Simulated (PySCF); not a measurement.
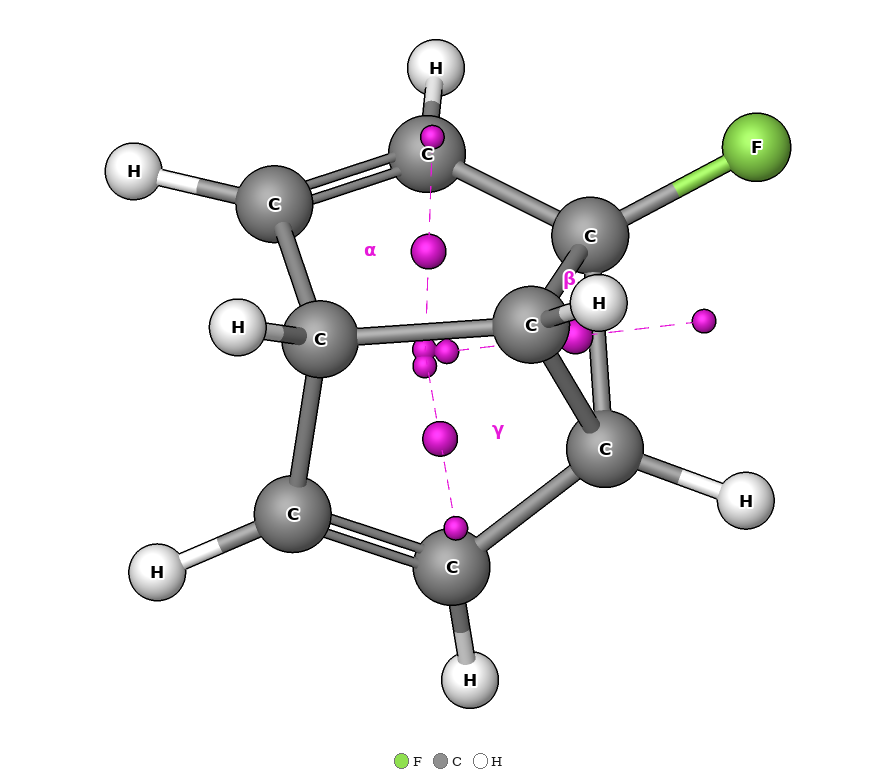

The small points mark where nucleus-independent chemical shifts (NICS) were computed: at the centre of each lettered ring and 1 Å above and below it. Computed geometry: GFN2-xTB optimisation. No frequency run is at hand to confirm it as a minimum. Level of theory: GIAO PBE0/pcSseg-1 NMR shielding, non-relativistic, gas phase (PySCF 2.14.0).

Give NICS(0), NICS(1) and the out-of-plane component NICS(1)zz for each ring (means of the two sides).

```json
{"ring": "α", "members": "C5", "NICS(0)": "−9.3", "NICS(1)": "−6.9", "NICS(1)zz": "−8.9"}
{"ring": "β", "members": "C3", "NICS(0)": "−40.1", "NICS(1)": "−8.8", "NICS(1)zz": "−17.4"}
{"ring": "γ", "members": "C5", "NICS(0)": "−8.4", "NICS(1)": "−7.3", "NICS(1)zz": "−10.5"}
```

Values in ppm.

The PBE0/pcSseg-1 NMR shielding run behind this (16 atoms in its input) took 92 s of wall time on one thread (processor not recorded).
